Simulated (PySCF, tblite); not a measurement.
**C5H10SSi: geometry, infrared bands and NMR shifts**

What infrared bands and NMR shifts should C5H10SSi (`C[C@@H]1C=C(S[SiH3])C1`) show?

Computed with tblite 0.8.0 and PySCF 2.14.0, with density-fitted response routines of our own, on a single molecule in the gas phase. Atoms are numbered from 0 throughout.

## 1. Starting geometry

17 atoms, charge 0, multiplicity 1; geometry from: force field or distance geometry start.

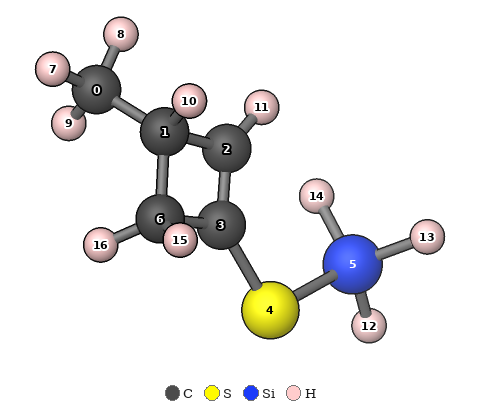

As it starts; carbon dark grey, sulfur yellow, silicon blue, hydrogen pink, atoms numbered.

## 2. Geometry optimisation with GFN2-xTB

The job: settings as JSON, then the geometry in Å.

```
{"job": {"kind": "relax", "xc": "GFN2-xTB", "basis": "xTB"}, "charge": 0, "multiplicity": 1}
C     -2.298400     0.959600    -0.222500
C     -1.535200    -0.115200     0.472400
C     -0.105900     0.264600     0.563800
C      0.300100    -0.737700    -0.151300
S      1.904100    -1.349100    -0.717700
Si     3.367200     0.038000    -0.012800
C     -1.054200    -1.260400    -0.316000
H     -3.392900     0.766300    -0.185800
H     -2.143200     1.895800     0.359100
H     -1.933300     1.169900    -1.245500
H     -1.954700    -0.406600     1.467500
H      0.368900     1.125500     1.057200
H      4.560400    -0.037300    -0.866000
H      3.731400    -0.185400     1.393000
H      2.843300     1.416600    -0.128700
H     -1.236000    -2.260000     0.200600
H     -1.428600    -1.272800    -1.378200
```

Command:

```console
$ OMP_NUM_THREADS=1 python probes_run.py task.json out
```

One launch serves the whole session: the jobs run in the order shown.

Log:

```text
step      E/eV     max force
  0    -564.42358    4.421
  1    -564.69137    3.197
  2    -564.78913    0.788
  3    -564.81918    0.535
  4    -564.86128    0.418
  5    -564.88014    0.300
  6    -564.89126    0.195
  7    -564.89853    0.185
  8    -564.90571    0.221
  9    -564.91297    0.286
 10    -564.91982    0.270
 11    -564.92530    0.163
 12    -564.92937    0.162
 13    -564.93269    0.188
 14    -564.93590    0.213
 15    -564.93885    0.188
 16    -564.94135    0.134
 17    -564.94347    0.100
 18    -564.94508    0.099
 19    -564.94618    0.092
 20    -564.94709    0.080
 21    -564.94797    0.077
 22    -564.94885    0.082
 23    -564.94970    0.074
 24    -564.95050    0.067
 25    -564.95138    0.076
 26    -564.95240    0.074
 27    -564.95339    0.064
 28    -564.95422    0.064
 29    -564.95494    0.082
 30    -564.95568    0.090
 31    -564.95652    0.083
 32    -564.95747    0.080
 33    -564.95844    0.077
 34    -564.95934    0.062
 35    -564.96009    0.060
 36    -564.96076    0.060
 37    -564.96154    0.069
 38    -564.96263    0.079
 39    -564.96409    0.096
 40    -564.96569    0.101
 41    -564.96706    0.104
 42    -564.96810    0.083
 43    -564.96898    0.059
 44    -564.96976    0.063
 45    -564.97034    0.059
 46    -564.97065    0.041
 47    -564.97080    0.077
 48    -564.97111    0.043
 49    -564.97138    0.030
 50    -564.97159    0.036
 51    -564.97176    0.038
 52    -564.97190    0.024
 53    -564.97200    0.022
 54    -564.97209    0.025
 55    -564.97221    0.046
 56    -564.97242    0.064
 57    -564.97272    0.069
 58    -564.97305    0.055
 59    -564.97335    0.051
 60    -564.97365    0.048
 61    -564.97402    0.066
 62    -564.97447    0.068
 63    -564.97484    0.047
 64    -564.97512    0.051
 65    -564.97543    0.046
 66    -564.97581    0.060
 67    -564.97619    0.045
 68    -564.97643    0.031
 69    -564.97654    0.024
 70    -564.97661    0.023
 71    -564.97668    0.017
 72    -564.97678    0.019
 73    -564.97684    0.022
 74    -564.97692    0.023
 75    -564.97699    0.021
 76    -564.97705    0.018
 77    -564.97709    0.018
 78    -564.97713    0.018
 79    -564.97717    0.016
 80    -564.97722    0.015
 81    -564.97725    0.012
 82    -564.97728    0.010
```

Relaxation path: (not every step is listed)

| step | energy from step 0 (eV) | largest force (eV/Å) |
| --- | --- | --- |
| 0 | 0.0000 | 4.4214 |
| 1 | -0.2678 | 3.1975 |
| 2 | -0.3655 | 0.7875 |
| 3 | -0.3956 | 0.5347 |
| 4 | -0.4377 | 0.4181 |
| 5 | -0.4566 | 0.2998 |
| 6 | -0.4677 | 0.1946 |
| 7 | -0.4750 | 0.1855 |
| 8 | -0.4821 | 0.2214 |
| 14 | -0.5123 | 0.2128 |
| 20 | -0.5235 | 0.0800 |
| 26 | -0.5288 | 0.0742 |
| 32 | -0.5339 | 0.0797 |
| 38 | -0.5390 | 0.0794 |
| 44 | -0.5462 | 0.0626 |
| 50 | -0.5480 | 0.0360 |
| 56 | -0.5488 | 0.0640 |
| 62 | -0.5509 | 0.0684 |
| 68 | -0.5529 | 0.0309 |
| 74 | -0.5533 | 0.0234 |
| 77 | -0.5535 | 0.0181 |
| 78 | -0.5535 | 0.0185 |
| 79 | -0.5536 | 0.0164 |
| 80 | -0.5536 | 0.0149 |
| 81 | -0.5537 | 0.0116 |
| 82 | -0.5537 | 0.0099 |

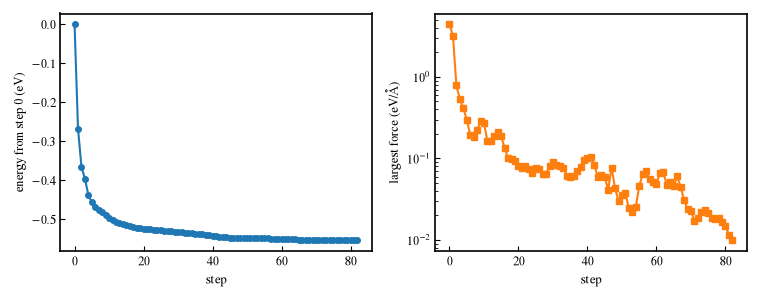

Energy and force, step by step.

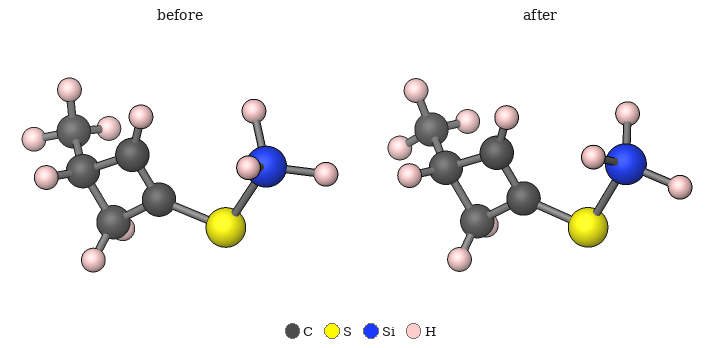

The geometry before (left) and after (right).

Close pairs (by a distance rule), those that changed most:

| bond | before (Å) | after (Å) | change (Å) |
| --- | --- | --- | --- |
| C1–C6 | 1.471 | 1.555 | +0.084 |
| C3–S4 | 1.808 | 1.745 | -0.062 |
| C6–H15 | 1.140 | 1.088 | -0.052 |
| C3–C6 | 1.461 | 1.504 | +0.043 |
| C6–H16 | 1.126 | 1.088 | -0.039 |
| C2–C3 | 1.296 | 1.334 | +0.038 |
| C0–C1 | 1.490 | 1.520 | +0.029 |
| C1–C2 | 1.482 | 1.511 | +0.029 |

The final coordinates are the input of the step that follows.

## 3. Vibrational analysis with GFN2-xTB

The job: settings as JSON, then the geometry in Å.

```
{"job": {"kind": "ir", "xc": "GFN2-xTB", "basis": "xTB"}, "charge": 0, "multiplicity": 1}
C     -2.339154     0.976606    -0.127320
C     -1.446105    -0.057671     0.537328
C      0.021508     0.292416     0.619411
C      0.390411    -0.723221    -0.163399
S      1.891733    -1.349177    -0.796093
Si     3.304742     0.088479    -0.048541
C     -1.006026    -1.244081    -0.366322
H     -3.322674     0.556194    -0.325836
H     -2.457500     1.845224     0.516977
H     -1.901434     1.302407    -1.068278
H     -1.880691    -0.377423     1.487743
H      0.544405     1.082822     1.124895
H      4.557438    -0.407834    -0.590069
H      3.260194     0.061590     1.407579
H      2.937075     1.400005    -0.567056
H     -1.190597    -2.237335     0.038220
H     -1.370325    -1.196969    -1.390225
```

Log:

```text
mode    cm-1     km/mol
  1      37.1      2.22
  2     100.7      0.95
  3     112.9      1.88
  4     139.3      0.29
  5     203.5      0.16
  6     258.5      0.99
  7     344.4      0.43
  8     363.6      0.04
  9     434.8      0.90
 10     495.5     30.67
 11     524.5     41.62
 12     531.0     46.40
 13     578.3     36.83
 14     735.7     29.53
 15     754.0    152.93
 16     761.2    502.49
 17     782.2    142.06
 18     826.7     23.02
 19     913.4     10.43
 20     933.6     25.54
 21     945.6      2.52
 22    1029.5      1.62
 23    1039.2      8.11
 24    1075.5      5.16
 25    1142.9      4.48
 26    1150.1      4.11
 27    1192.1     14.60
 28    1195.6      3.80
 29    1241.0     17.20
 30    1319.0      6.77
 31    1404.1      2.65
 32    1453.6      2.13
 33    1494.8      2.36
 34    1499.2      1.48
 35    1642.3     63.06
 36    2311.0    309.16
 37    2321.9    115.74
 38    2367.3    196.50
 39    2938.3     52.11
 40    3000.8     25.70
 41    3012.3     17.97
 42    3028.7     35.07
 43    3032.0     47.23
 44    3037.1     24.33
 45    3122.7     44.52
```

The strongest bands and the atoms that carry them (share of the mass-weighted mode):

| cm⁻¹ | km/mol | atoms |
| --- | --- | --- |
| 754 | 152.9 | H12 34 %, H11 23 %, H14 17 % |
| 761 | 502.5 | H12 39 %, H13 29 %, H14 22 % |
| 782 | 142.1 | H14 48 %, H13 48 % |
| 1642 | 63.1 | C3 52 %, C2 43 % |
| 2311 | 309.2 | H14 63 %, H13 33 % |
| 2322 | 115.7 | H13 64 %, H14 34 % |
| 2367 | 196.5 | H12 97 % |
| 2938 | 52.1 | H10 92 % |

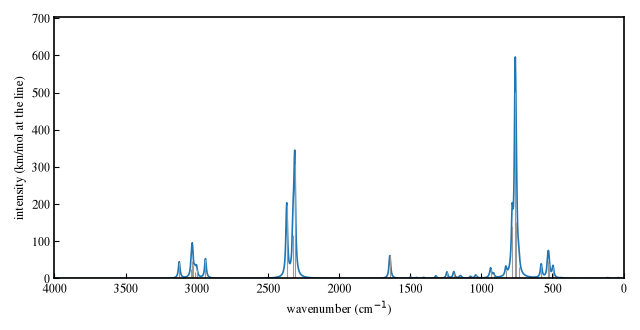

The infrared spectrum from these modes, unscaled. Lines are broadened to a width of 14 cm⁻¹ (Lorentzian).

## 4. Shielding tensors: PBE0/pcSseg-1

Same as in step 3 but for these lines:

```diff
@@ -1,2 +1,2 @@
-{"job": {"kind": "ir", "xc": "GFN2-xTB", "basis": "xTB"}, "charge": 0, "multiplicity": 1}
+{"job": {"kind": "nmr", "xc": "PBE0", "basis": "pcSseg-1"}, "charge": 0, "multiplicity": 1}
 C     -2.339154     0.976606    -0.127320
```

With the program's defaults for keys left out, this is: GIAO PBE0/pcSseg-1 NMR shielding, non-relativistic, gas phase.

Log:

```text
coarse grid: 14880 points
cycle   1  E = -883.5587895318  dE =  8.331e-01  |g| = 3.785e-01  |ddm| = 3.816e+00
cycle   2  E = -883.5498111684  dE =  8.978e-03  |g| = 4.298e-01  |ddm| = 8.630e-01
cycle   3  E = -883.5979616689  dE = -4.815e-02  |g| = 6.492e-02  |ddm| = 5.020e-01
cycle   4  E = -883.5987942387  dE = -8.326e-04  |g| = 3.735e-02  |ddm| = 1.197e-01
cycle   5  E = -883.5991418166  dE = -3.476e-04  |g| = 9.168e-03  |ddm| = 4.509e-02
cycle   6  E = -883.5991610601  dE = -1.924e-05  |g| = 3.300e-03  |ddm| = 1.238e-02
cycle   7  E = -883.5991635007  dE = -2.441e-06  |g| = 6.051e-04  |ddm| = 3.100e-03
final grid: 133432 points
cycle   8  E = -883.6441006823  dE = -2.971e-05  |g| = 8.783e-03  |ddm| = 3.479e-02
cycle   9  E = -883.6440835204  dE =  1.716e-05  |g| = 1.182e-02  |ddm| = 2.119e-02
cycle  10  E = -883.6441203086  dE = -3.679e-05  |g| = 1.090e-03  |ddm| = 1.374e-02
cycle  11  E = -883.6441206033  dE = -2.947e-07  |g| = 3.304e-04  |ddm| = 1.506e-03
cycle  12  E = -883.6441206266  dE = -2.330e-08  |g| = 1.180e-04  |ddm| = 3.773e-04
cycle  13  E = -883.6441206299  dE = -3.360e-09  |g| = 3.082e-05  |ddm| = 1.323e-04
cycle  14  E = -883.6441206302  dE = -2.337e-10  |g| = 6.269e-06  |ddm| = 3.512e-05
converged SCF energy = -883.6441206302

GIAO shielding tensors (ppm)
atom      isotropic    diamagn.    paramagn.     s11        s22        s33       span
  0 C      164.598     246.467     -81.869    149.395    159.603    184.796     35.401
  1 C      148.616     252.235    -103.619    137.142    148.687    160.019     22.877
  2 C       46.365     254.832    -208.468    -49.832     46.356    142.571    192.404
  3 C       39.424     263.174    -223.750    -67.331     43.537    142.066    209.398
  4 S      610.655    1057.721    -447.066    380.909    583.756    867.299    486.390
  5 Si     411.868     879.517    -467.649    367.730    411.843    456.030     88.300
  6 C      142.704     250.456    -107.752    127.704    140.933    159.475     31.771
  7 H       30.376      28.497       1.879     26.250     27.754     37.123     10.873
  8 H       30.350      29.299       1.051     26.295     27.859     36.896     10.601
  9 H       30.921      30.301       0.619     27.404     30.059     35.299      7.894
 10 H       28.859      31.702      -2.844     24.524     28.213     33.838      9.314
 11 H       25.645      35.934     -10.289     23.551     25.154     28.231      4.680
 12 H       27.290      28.162      -0.872     23.799     24.865     33.206      9.407
 13 H       27.047      29.530      -2.484     23.396     25.187     32.558      9.162
 14 H       27.076      29.749      -2.672     23.357     25.462     32.410      9.054
 15 H       28.842      30.782      -1.940     25.794     27.383     33.349      7.555
 16 H       29.615      31.317      -1.702     26.365     28.912     33.568      7.203
```

Wall time 90 s (1 thread of Intel Xeon at 2.50GHz, shared host); peak memory 0.83 GiB.

Shifts follow as δ = σ(reference) − σ, with reference shieldings (ppm) from runs at the same level and on the same kind of geometry: ¹H TMS 31.72, ¹³C TMS 186.9, ²⁹Si TMS 349.2, ³³S CS2 504. The references are single molecules in the gas phase. Atoms listed in one row are averaged.

| atoms | environment | σ (ppm) | δ (ppm) | δ scaled to CDCl3 |
| --- | --- | --- | --- | --- |
| C3 | fully substituted alkene carbon | 39.4 | 147.5 | 137.6 |
| C2 | alkene CH | 46.4 | 140.6 | 135.3 |
| C6 | allylic sp3 CH2 | 142.7 | 44.2 | 41.2 |
| C1 | allylic sp3 CH | 148.6 | 38.3 | 35.5 |
| C0 | methyl carbon | 164.6 | 22.3 | 19.9 |
| H11 | hydrogen on an alkene CH | 25.65 | 6.07 | 5.83 |
| H12, H13, H14 | hydrogen on a silicon bonded to S | 27.14 | 4.58 | – |
| H15 | hydrogen on an allylic sp3 CH2 | 28.84 | 2.88 | 2.82 |
| H10 | hydrogen on an allylic sp3 CH | 28.86 | 2.86 | 2.80 |
| H16 | hydrogen on an allylic sp3 CH2 | 29.62 | 2.10 | 2.09 |
| H7, H8, H9 | hydrogen on a methyl carbon | 30.55 | 1.17 | 1.21 |
| S4 | sulfur bonded to C, Si | 611 | -107 | – |
| Si5 | silicon bonded to S, 3 H | 411.9 | -62.7 | – |

The scaled column applies a straight-line fit of computed shieldings to shifts measured in CDCl3, with any fitted terms for Cl, Br or S neighbours (root-mean-square error 0.16 ppm for H, 1.9 ppm for C).

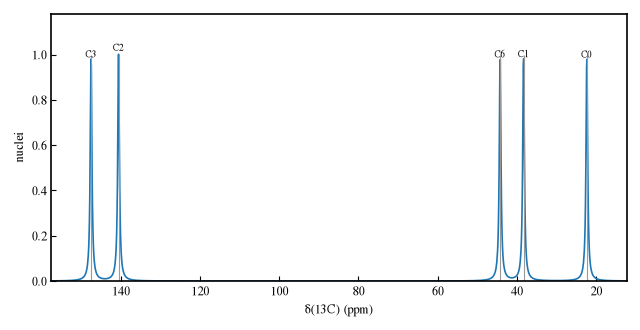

¹³C lines at the computed shifts, without couplings. Lines are broadened to a width of 0.50 ppm (Lorentzian).

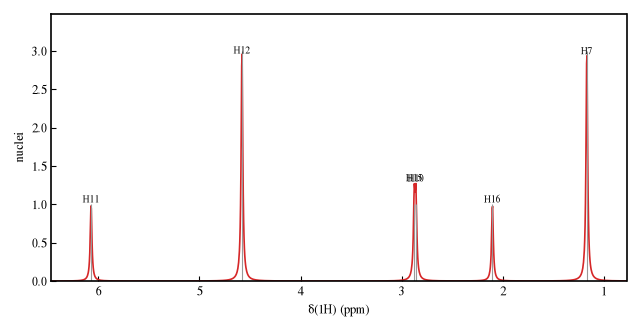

¹H lines at the computed shifts, without couplings. Lines are broadened to a width of 0.02 ppm (Lorentzian).

The run also stored atomic charges by several schemes (e):

| atoms | Mulliken | IAO | Hirshfeld | ESP fit |
| --- | --- | --- | --- | --- |
| C0 | -0.20 | -0.42 | -0.12 | -0.50 |
| C1 | -0.31 | -0.09 | -0.02 | 0.35 |
| C2 | -0.08 | -0.21 | -0.07 | -0.46 |
| C3 | -0.27 | -0.12 | -0.02 | 0.15 |
| S4 | -0.17 | -0.11 | -0.08 | -0.25 |
| Si5 | 0.46 | 0.55 | 0.30 | 0.29 |
| C6 | -0.05 | -0.26 | -0.07 | -0.32 |

IAO charges:

C0 -0.42; C1 -0.09; C2 -0.21; C3 -0.12; S4 -0.11; Si5 0.55; C6 -0.26; H7 0.14; H8 0.14; H9 0.14; H10 0.13; H11 0.14; H12 -0.10; H13 -0.11; H14 -0.11; H15 0.14; H16 0.14

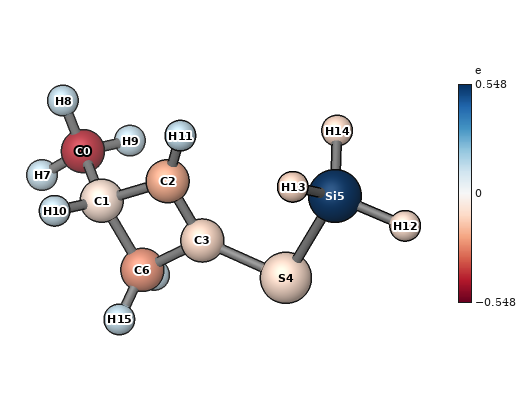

IAO charges, as colours on the atoms.

Mayer bond orders: C0–C1 1.02, C1–C2 1.00, C2–C3 1.68, C3–S4 1.05, S4–Si5 0.93, C3–C6 1.04, C6–C1 1.00.

Ring of atoms C1, C2, C3, C6: NICS(0) -1.4, NICS(1) -2.6, NICS(1)zz 0.5 ppm.

## 5. Results

| quantity | value |
| --- | --- |
| strongest single infrared mode (GFN2-xTB) | 761 cm⁻¹, 502 km/mol |
| zero-point energy (GFN2-xTB) | 81.2 kcal/mol |
| ¹³C shifts against TMS (PBE0/pcSseg-1) | 147.5, 140.6, 44.2, 38.3, 22.3 ppm |
| ¹H shifts against TMS (PBE0/pcSseg-1) | 6.07, 4.58, 2.88, 2.86, 2.10, 1.17 ppm |
| ³³S shifts against CS2 (PBE0/pcSseg-1) | -107 ppm |
| ²⁹Si shifts against TMS (PBE0/pcSseg-1) | -62.7 ppm |

In words: Over 82 steps the energy fell by 0.554 eV; of the bonded pairs, C1–C6 changed most, 1.471 to 1.555 Å. No mode is imaginary among the 45: a minimum at this level. The strongest single mode, at 761 cm⁻¹, is spread over several atoms, H12, H13, H14 among them. Unscaled tight-binding wavenumbers are off by several per cent, some by more. Its intensities can rank the bands wrongly. H11 (hydrogen on an alkene CH) lies farthest downfield among hydrogen, at 6.07 ppm; attached to an sp2 carbon and in the plane of the double bond. At PBE0/pcSseg-1: Shielding is most anisotropic at S4 (span 486 ppm, paramagnetic term -447 ppm).
